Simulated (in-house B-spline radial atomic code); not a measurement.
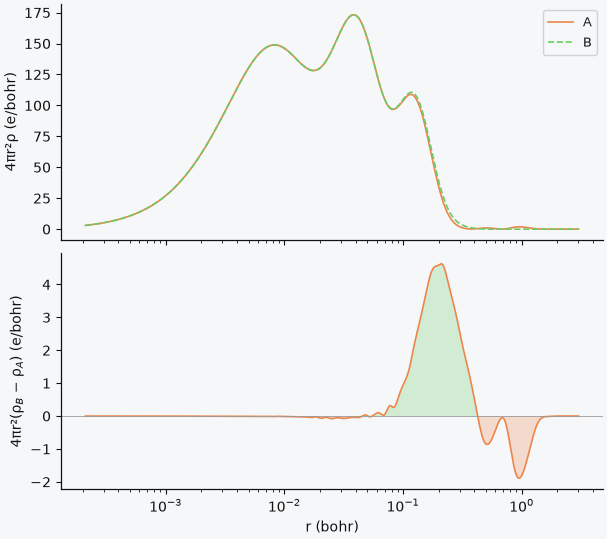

Am⁷²⁺ (Z = 95, 23 electrons) was computed in two configurations: [Ar] 3d4 4f1 (open shells shared over both j by 2j + 1); [Ar] 3d4 7g1 (open shells shared over both j by 2j + 1). Method: Dirac-Hartree-Fock, average of configuration, Fermi nucleus, basis-set limit; computed with an in-house B-spline radial code.

The plot shows both radial densities and the radial density of run B less that of run A; on the logarithmic r axis, areas aren't charges.

Assign A and B and describe the change of the density.

Answer. A is [Ar] 3d4 7g1 (open shells shared over both j by 2j + 1); B is [Ar] 3d4 4f1 (open shells shared over both j by 2j + 1). B holds 0.87 electrons more than A where the difference is positive (most at r = 0.21 bohr) and 0.87 electrons fewer where it is negative (most at r = 0.95 bohr), with no net change. The energy of B less that of A is −3177 eV.

Run times: of two timed runs behind this, the shorter took 0.4 s of wall time and the longer 0.44 s, on one thread (processor not recorded).
